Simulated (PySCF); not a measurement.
# TiF under other conditions

How does TiF answer to another spin, charge, distance or environment?

The runs use PySCF 2.14.0; method and basis as typed in the scripts.

## Step 1: Starting geometry

TiF: 2 atoms, charge 0, spin multiplicity 2.

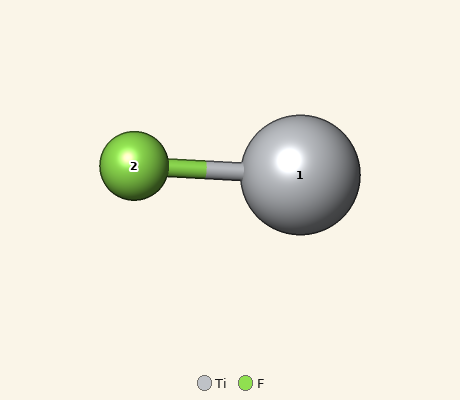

The starting geometry (titanium light grey, fluorine green); atoms are numbered from 1 in the order of the file.

## Step 2: Base script

input.py reads:

```python
from pyscf import gto, scf, cc

mol = gto.M(
    atom='Ti 0 0 0; F 0 0 1.786',
    basis='sto-3g',
    charge=0,
    spin=1,
    symmetry=True,
    verbose=3,
)
mf = scf.UHF(mol)
mf.level_shift = 0.3
mf.kernel()
mycc = cc.CCSD(mf, frozen=6)
mycc.kernel()
mycc.ccsd_t()
mf.dip_moment()
print('orbital energies (hartree):', [e[max(0, n-3):n+3].round(4) for e, n in zip(mf.mo_energy, mol.nelec)])
```

Launch:

```
> python input.py
```

The log of this run is left out.

In short: E(SCF) = -937.643440 Eh, E(CCSD) − E(SCF) = -0.12686 Eh, (T) = -0.02369 Eh, ⟨S²⟩ = 1.754, μ = 1.86 D (of the SCF density).

⟨S²⟩ = 1.75 against 0.75 for a pure state: the determinant is spin-contaminated. The bond length is a typed value, not an optimised one. No search for the lowest state was made; open d or f shells can end in a higher solution.

## Step 3: Lengths in bohr

Run 1 changes length unit: angstrom → bohr; bond length: 1.786 Å → 1.786 bohr.

input.py, as its differences from that of step 2:

```diff
@@ -7,2 +7,3 @@
     spin=1,
+    unit='bohr',
     symmetry=True,
```

Launch:

```
> python input.py
```

Standard output:

```text
converged SCF energy = -935.166168802741  <S^2> = 1.7520575  2S+1 = 2.8298816
E(UCCSD) = -935.3019133917024  E_corr = -0.1357445889614342
UCCSD(T) correction = -0.0147259100069353
Dipole moment(X, Y, Z, Debye):  0.00000,  0.00000,  2.39025
orbital energies (hartree): [array([-0.45  , -0.0634, -0.0634,  0.2307,  0.3608,  0.3608]), array([-0.9995, -0.4365, -0.0581,  0.3499,  0.3499,  0.4578])]
```

Wall time 1.8 s (1 thread, shared host).

The length unit (bohr) was meant as a poor choice, so the numbers below may not describe TiF as the base run means it. Result: E(SCF) = -935.166169 Eh, E(CCSD) − E(SCF) = -0.13574 Eh, (T) = -0.01473 Eh, ⟨S²⟩ = 1.752, μ = 2.39 D (reversed against the base) (of the SCF density).

## Step 4: PCM, ε = 20.5

Run 2 changes solvent: none (gas phase) → PCM, ε = 20.5; step after the SCF: ccsd(t) → analyze.

input.py reads:

```python
from pyscf import gto, scf, solvent

mol = gto.M(
    atom='Ti 0 0 0; F 0 0 1.786',
    basis='sto-3g',
    charge=0,
    spin=1,
    symmetry=True,
    verbose=3,
)
mf = scf.UHF(mol)
mf = solvent.PCM(mf)
mf.with_solvent.eps = 20.5
mf.level_shift = 0.3
mf.kernel()
mf.analyze()
print('orbital energies (hartree):', [e[max(0, n-3):n+3].round(4) for e, n in zip(mf.mo_energy, mol.nelec)])
```

Launch:

```
> python input.py
```

Standard output:

```text
WARN: PCM is an experimental feature. It is still in testing.
Features and APIs may be changed in the future.

converged SCF energy = -937.6464874525  <S^2> = 1.7535251  2S+1 = 2.8309186
TODO: total wave-function symmetry for Coov
alpha occupancy for each irrep:     A1  E1x  E1y  E2x  E2y
                                     9    3    3    0    0
beta  occupancy for each irrep:     A1  E1x  E1y  E2x  E2y
                                     9    3    3    0    0
**** MO energy ****
alpha MO #1 (A1 #1), energy= -181.512625695941 occ= 1
alpha MO #2 (A1 #2), energy= -25.7983765220133 occ= 1
alpha MO #3 (A1 #3), energy= -21.2701919032092 occ= 1
alpha MO #4 (A1 #4), energy= -17.8628923141699 occ= 1
alpha MO #5 (E1x #1), energy= -17.8547676334267 occ= 1
alpha MO #6 (E1y #1), energy= -17.8547676334267 occ= 1
alpha MO #7 (A1 #5), energy= -2.89297668893105 occ= 1
alpha MO #8 (E1x #2), energy= -1.86203502969991 occ= 1
alpha MO #9 (E1y #2), energy= -1.86203502969991 occ= 1
alpha MO #10 (A1 #6), energy= -1.82244635540312 occ= 1
alpha MO #11 (A1 #7), energy= -1.34233696421876 occ= 1
alpha MO #12 (A1 #8), energy= -0.411140761133368 occ= 1
alpha MO #13 (E1x #3), energy= -0.38893723835367 occ= 1
alpha MO #14 (E1y #3), energy= -0.38893723835367 occ= 1
alpha MO #15 (E2x #1), energy= -0.0623252040601816 occ= 1
alpha MO #16 (E2y #1), energy= -0.0623252040601816 occ= 1
alpha MO #17 (A1 #9), energy= 0.172963437211241 occ= 0
alpha MO #18 (E1x #4), energy= 0.361186108809094 occ= 0
alpha MO #19 (E1y #4), energy= 0.361186108809094 occ= 0
alpha MO #20 (A1 #10), energy= 0.374262023251556 occ= 0
alpha MO #21 (E1x #5), energy= 0.420233131948204 occ= 0
alpha MO #22 (E1y #5), energy= 0.420233131948204 occ= 0
alpha MO #23 (A1 #11), energy= 0.747050948611959 occ= 0
beta  MO #1 (A1 #1), energy= -181.518301909484 occ= 1
beta  MO #2 (A1 #2), energy= -25.8012692437441 occ= 1
beta  MO #3 (A1 #3), energy= -21.2756469476339 occ= 1
beta  MO #4 (A1 #4), energy= -17.8681064388527 occ= 1
beta  MO #5 (E1x #1), energy= -17.8546355489372 occ= 1
beta  MO #6 (E1y #1), energy= -17.8546355489372 occ= 1
beta  MO #7 (A1 #5), energy= -2.82950482163022 occ= 1
beta  MO #8 (A1 #6), energy= -1.82025749161938 occ= 1
beta  MO #9 (E1x #2), energy= -1.72430477473138 occ= 1
beta  MO #10 (E1y #2), energy= -1.72430477473138 occ= 1
beta  MO #11 (A1 #7), energy= -1.3554527244119 occ= 1
beta  MO #12 (A1 #8), energy= -0.42969857703074 occ= 1
beta  MO #13 (E1x #3), energy= -0.398822797702588 occ= 1
beta  MO #14 (E1y #3), energy= -0.398822797702588 occ= 1
beta  MO #15 (A1 #9), energy= -0.125670178072965 occ= 1
beta  MO #16 (E1x #4), energy= 0.346567138460315 occ= 0
beta  MO #17 (E1y #4), energy= 0.346567138460315 occ= 0
beta  MO #18 (A1 #10), energy= 0.350841759337516 occ= 0
beta  MO #19 (E1x #5), energy= 0.457420730471122 occ= 0
beta  MO #20 (E1y #5), energy= 0.457420730471122 occ= 0
beta  MO #21 (E2x #1), energy= 0.460247055788614 occ= 0
beta  MO #22 (E2y #1), energy= 0.460247055788614 occ= 0
beta  MO #23 (A1 #11), energy= 0.749961981631483 occ= 0
 ** Mulliken pop alpha/beta on meta-lowdin orthogonal AOs **
 ** Mulliken atomic charges   ( Nelec_alpha | Nelec_beta ) **
charge of  0Ti =      0.39737  (    11.34589     10.25674 )
charge of  1F =     -0.39737  (     4.65411      4.74326 )
Dipole moment(X, Y, Z, Debye):  0.00000,  0.00000, -2.05491
orbital energies (hartree): [array([-0.3889, -0.0623, -0.0623,  0.173 ,  0.3612,  0.3612]), array([-0.3988, -0.3988, -0.1257,  0.3466,  0.3466,  0.3508])]
```

It took 3.3 s on 1 thread, shared host.

Outcome: E(SCF) = -937.646487 Eh (-0.0829 eV from the base), ⟨S²⟩ = 1.754, μ = 2.05 D.

## Step 5: Quartet

Run 3 changes spin (2S): 1 → 3.

input.py, as its differences from that of step 2:

```diff
@@ -6,3 +6,3 @@
     charge=0,
-    spin=1,
+    spin=3,
     symmetry=True,
```

Launch:

```
> python input.py
```

Standard output:

```text
converged SCF energy = -937.690859766799  <S^2> = 3.7595576  2S+1 = 4.0047759
E(UCCSD) = -937.7999333873607  E_corr = -0.1090736205613692
UCCSD(T) correction = -0.0211171410625863
Dipole moment(X, Y, Z, Debye):  0.00000,  0.00000, -2.76557
orbital energies (hartree): [array([-0.1818, -0.0839, -0.0839,  0.2764,  0.2764,  0.3007]), array([-0.4031, -0.3882, -0.3882,  0.2178,  0.3924,  0.4108])]
```

It took 1.9 s on 1 thread, shared host.

Outcome: E(SCF) = -937.690860 Eh (-1.2904 eV from the base), E(CCSD) − E(SCF) = -0.10907 Eh, (T) = -0.02112 Eh, ⟨S²⟩ = 3.760, μ = 2.77 D (of the SCF density).

## Step 6: Side by side

| run | E(SCF) (hartree) | from base (eV) | gap, α spin (eV) | SCF dipole (D) | after the SCF |
| --- | --- | --- | --- | --- | --- |
| base | -937.643440 | 0 | 6.35 | 1.86 | CCSD(T) correlation -4.097 eV, core frozen |
| lengths in bohr (poor choice) | -935.166169 | not comparable | 8.00 | 2.39 | CCSD(T) correlation -4.095 eV, core frozen |
| PCM, ε = 20.5 | -937.646487 | -0.0829 | 6.40 | 2.05 | n/a |
| quartet | -937.690860 | -1.2904 | 9.80 | 2.77 | CCSD(T) correlation -3.543 eV, core frozen |

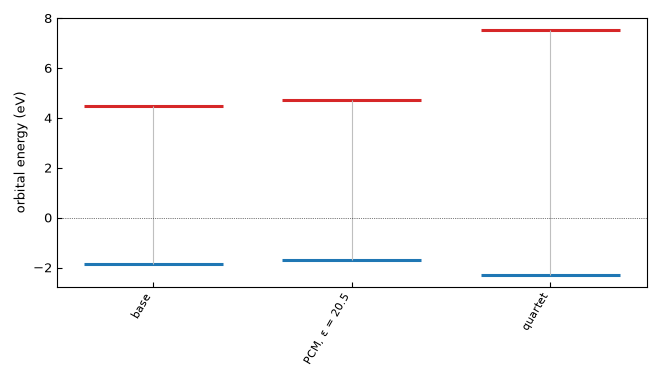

Frontier levels by run: filled blue, empty red. Open-shell runs show the α spin alone. Unsound runs are left out.

Of the runs whose energies can be compared, “quartet” moves the SCF energy most (-1.290 eV). A continuum solvent with ε = 20.5 lowers the energy by 0.083 eV. The quartet solution found lies 1.29 eV below the base doublet at this geometry and level, so the base is not the lowest spin state. Rows marked «poor choice» come from settings spoiled on purpose.
